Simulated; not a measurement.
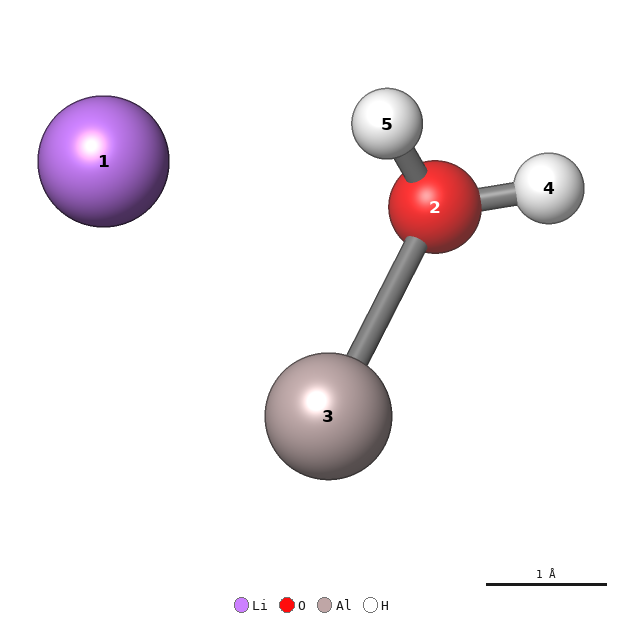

The atoms are numbered. The computed structure is the end point of a PBE0-D4/def2-TZVP optimisation. No frequency run is at hand to confirm it as a minimum.

What are the angles Al3–O2–H4, Al3–O2–H5, H4–O2–H5?

```tsv
angle	degrees
Al3–O2–H4	124.4
Al3–O2–H5	99.2
H4–O2–H5	109.5
```

Cost: the PBE0-D4/def2-TZVP run behind this (5 atoms in its input) took 9.5 s of wall time on 2 threads of Arm Neoverse V2. The host was shared with other jobs. The program was a development build.
